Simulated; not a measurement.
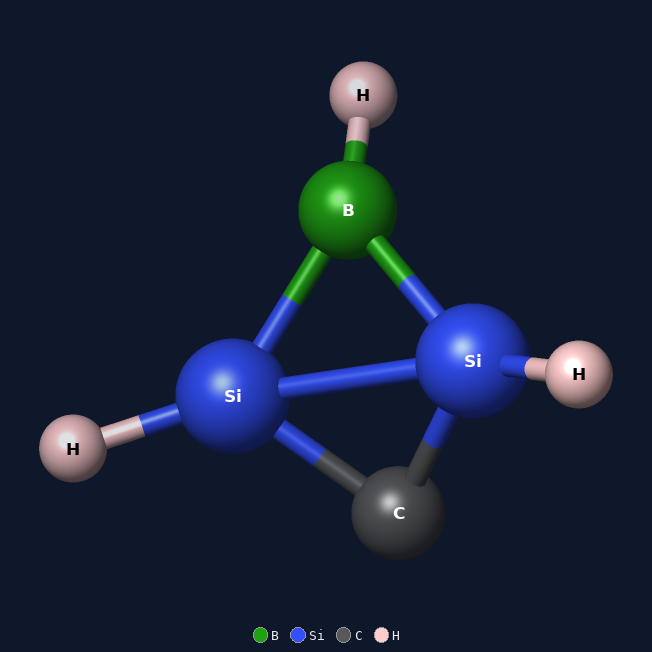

A ball-and-stick model of a molecule. Every bond is drawn as one stick, whatever its order.

The geometry was computed by an optimisation with PBE0-D4/def2-TZVP. No frequency run is at hand to confirm it as a minimum.

Give the formula.

CH₃BSi₂, 7 atoms: 1 carbon, 3 hydrogen, 1 boron and 2 silicon.

How many bonds of each kind are drawn?

2 B–Si, 2 C–Si, 2 Si–H, 1 B–H, 1 Si–Si. Sticks follow a distance rule.

What is the point group of this geometry?

Cs.

Cost: the PBE0-D4/def2-TZVP run behind this (7 atoms in its input) took 24 s of wall time on 2 threads of Arm Neoverse V1. The host was shared, and the program was a development build.
